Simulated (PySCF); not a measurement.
## Electronic structure of C$_{6}$H$_{11}$F (SMILES FC1CCCCC1) in real space

Input

```
{"job": {"xc": "PBE0", "basis": "pcSseg-1", "solvent": "chloroform", "kind": "nmr", "pop": true}, "charge": 0, "multiplicity": 1}
F      0.687045     2.641260    -0.002168
C      0.359702     1.350993     0.365110
C      1.393023     0.391389    -0.190721
C      1.030529    -1.054506     0.133606
C     -0.372947    -1.399306    -0.354992
C     -1.406117    -0.422196     0.197402
C     -1.036108     1.022121    -0.126901
H      0.378012     1.311532     1.471523
H      1.432546     0.536215    -1.284644
H      2.387574     0.654114     0.203017
H      1.774507    -1.737071    -0.306668
H      1.081747    -1.207939     1.226933
H     -0.633615    -2.432537    -0.074631
H     -0.391877    -1.361248    -1.459183
H     -1.471546    -0.545539     1.293763
H     -2.408615    -0.652077    -0.196768
H     -1.757491     1.728861     0.312891
H     -1.055129     1.182253    -1.219227
```

Run with:

```sh
OMP_NUM_THREADS=1 python ens_run.py task.json out
```

Geometry: PBE0-D3(BJ)/def2-SVP.

All numbers below come from PBE0/pcSseg-1, SCF density, in a chloroform solvent model, non-relativistic in PySCF.

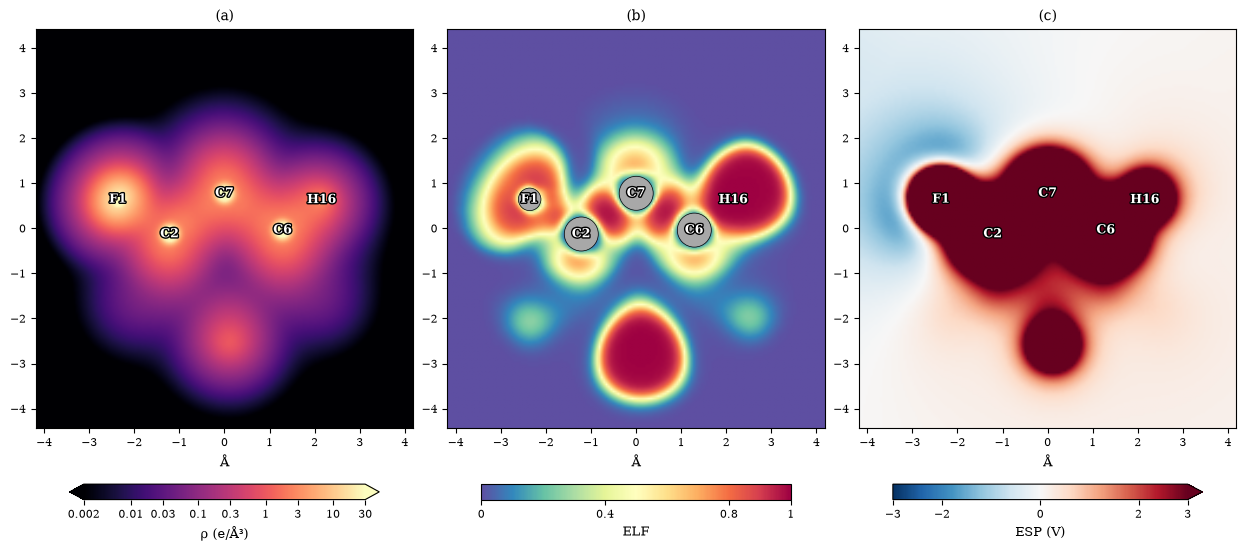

Figure 1. (a) electron density; (b) electron localisation function; (c) molecular electrostatic potential on the plane of atoms C2, C7 and C6. Grey discs cover the atomic cores in the ELF map.

Question: What do the fields say about this system?

Answer:
- The plane passes through F, C and H nuclei.
- C–F (1.38 Å): ρ at the midpoint is about 2.1 e/Å³, with its minimum of 1.6 e/Å³ about 0.5 Å from C; the ELF peaks at about 0.85 between the atoms, as expected for a shared but strongly polarised pair.
- C–C (1.52 Å): the density is about 1.7 e/Å³ at the midpoint; the ELF peaks at about 0.95 between the atoms (localised, covalent bonding).
- C–H (1.10 Å): ρ is about 1.9 e/Å³ halfway; the ELF climbs to about 1 towards the hydrogen, as it does in any bond to H: an ordinary covalent bond to hydrogen.
- The ELF also peaks beside F1, away from the bonds: lone-pair regions.
- In this plane, outside the dense part of the molecule, the potential is most negative (−1.5 V) near F1.

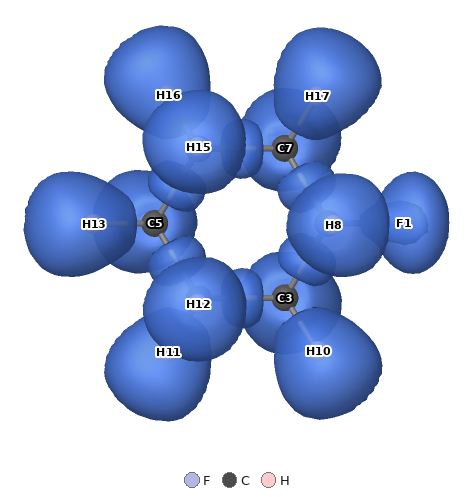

Figure 2. Isosurface of the electron localisation function at 0.75 (blue), seen at a tilt. Core shells and regions of very low density are left out.

Question: Describe the localisation domains.

Answer: At this value the surface marks out six regions between bonded C–C atoms (shared pairs), eleven regions around hydrogen nuclei and one region on F in which the atom's valence shell and bonds are merged.

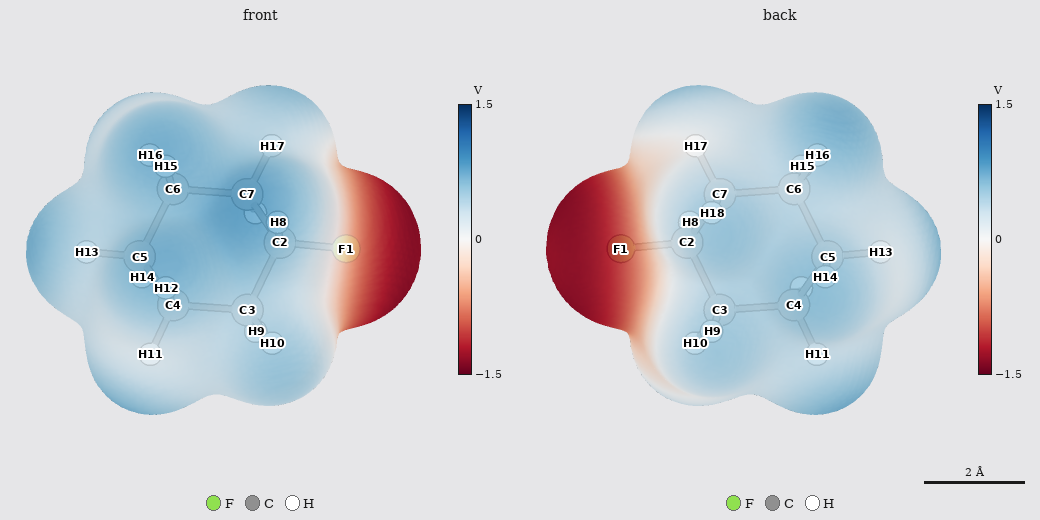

Figure 3. The molecular electrostatic potential painted on the density surface at 0.002 e/bohr³, seen from the front and from behind; red is negative and blue positive.

Question: Which sites attract a positive test charge, and which a negative one?

Answer: A positive charge is drawn to the negative regions and a negative charge to the positive ones. The most negative region (about −1.3 V, or −30 kcal/mol for a unit charge) lies over F1, the most positive (about +0.8 V, or +18 kcal/mol for a unit charge) over H8.

Question: What dipole moment does the calculation give?

Answer: Its dipole moment is 2.37 D.

Timing: the PBE0/pcSseg-1 NMR shielding run behind this (18 atoms in its input) took 26 s of wall time on one thread of Arm Neoverse V2, with a peak memory of 1 GiB. The host was shared with other jobs.
